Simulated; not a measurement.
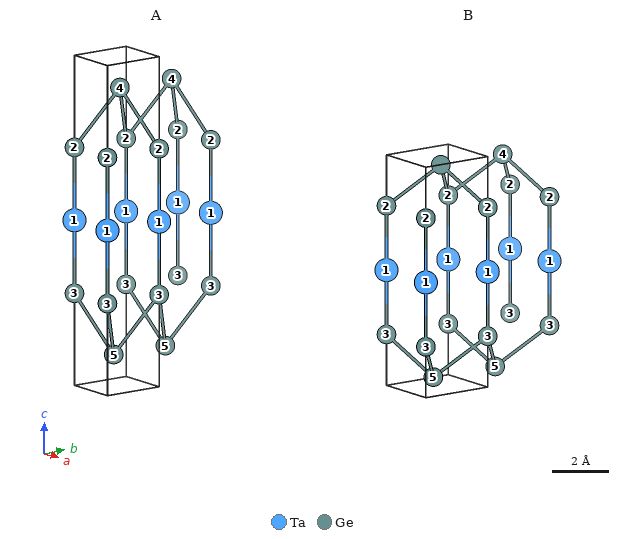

Two geometries of solid TaGe4 (a generated structure, set up in P-3m1) (coarse preliminary run), drawn at one scale. One is the start of a relaxation, the other its converged end. The picture is a ball-and-stick view of the cell of the calculation, repeated 1 × 2 × 1 with one cell outlined, seen slightly off an axis.

All numbers below come from an electronic-structure code, DFT PBE, scalar-relativistic, plane waves, PAW. (plane-wave cutoff 420 eV; k-point mesh 6 × 6 × 2; occupations gaussian; smearing width 0.1 eV; no spin polarisation; cell and atoms relaxed; force threshold 0.04 eV/Å; at most 70 steps)

### Which geometry has the lower energy?

Structure A is the relaxed one. The largest moves relative to the cell, 0.69 Å, are those of Ge2 and Ge3. Ge3 goes along +c. Ta stays in place. The volume changes by +0.2 %, with a = b 3.660 → 3.061 Å (−16.4 %), c 8.340 → 11.944 Å (+43.2 %). Near-neighbour distances that change, for instance: Ge4–Ge5 2.311 → 3.074 Å, Ta1–Ta1 3.660 → 3.061 Å, Ta1–Ge2 2.328 → 2.641 Å, Ge2–Ge4 2.521 → 2.725 Å. Among the angles between lasting bonds that change: Ge5–Ge3–Ge5 93.1° → 68.3°, Ta1–Ge3–Ge5 123.0° → 139.6°. The space group stays P-3m1 (No. 164). Over 16 accepted moves (19 points after the start) the energy falls by 4.221 eV per cell of the calculation. Largest force component: 2.5 eV/Å at the start, 0.017 eV/Å at the end. The pressure goes from 21.69 to 0.16 GPa. The line search rejected the trial step at point 9 of the run, counted from 0. At 2 points the geometry stayed and the basis and grid were re-selected for the new cell (energy shift of 0.476 eV per cell of the calculation at most each time).

Limits of the set-up: the k-point mesh may be coarse for a cell with partly filled bands.

The PBE cell relaxation behind this (5 atoms in its input) needed 83 s of wall time on one thread of Arm Neoverse V2, with a peak memory of 0.38 GiB. Launch command: `dft run input.yaml --threads 1 --pin off --max-ram 2560MiB --backend cpu --events-out ev --progress --plain --runs-dir out`. The host was shared with other jobs. The program was a development build.
